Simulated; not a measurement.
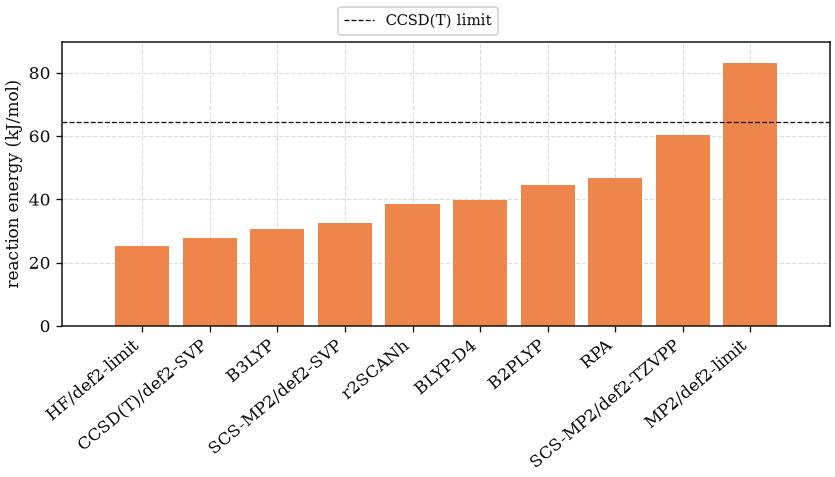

Electronic reaction energy of CH₃ITe ([TeH]CI) + HF (F) → CH₂FI (FCI) + H₂Te ([TeH2]) (SMILES in brackets) at several levels (functionals in def2-TZVPP unless a basis is named), isolated molecules at PBE0-D4 triple-zeta geometries, minima by their frequencies, no zero-point or thermal terms. The line is frozen-core CCSD(T) at the basis limit (MP2 extrapolated from triple and quadruple zeta, plus CCSD(T) less MP2 in a smaller set). B2PLYP and RPA hold a correlation term that converges slowly with the basis, so part of the distance to the limit is basis error. No dispersion term is added to B3LYP, r2SCANh and B2PLYP. The distance of CCSD(T)/def2-SVP, SCS-MP2/def2-SVP and SCS-MP2/def2-TZVPP to the limit includes basis error. Core potentials past Kr. The limit lies 11.1 kJ/mol from CCSD(T)/def2-TZVPP, so the line itself is uncertain by a part of that.

> Which level comes closest to the line (CCSD(T) limit), and which misses most?

Closest SCS-MP2/def2-TZVPP (60.4 kJ/mol), against 64.5 kJ/mol; farthest HF/def2-limit (25.2 kJ/mol).

> What do zero-point energy and temperature add?

Zero-point change −3.3 kJ/mol; at 298.15 K and 1 bar the CCSD(T) limit plus thermal terms gives an enthalpy of reaction of 59.2 and a free energy of 56.3 kJ/mol (harmonic PBE0-D4 modes, ideal gas).

Known limits of this run: outer-core shells are correlated without core-valence functions, which makes the correlated values less sure; spin-orbit coupling is left out, and with Te and I it can shift these values.
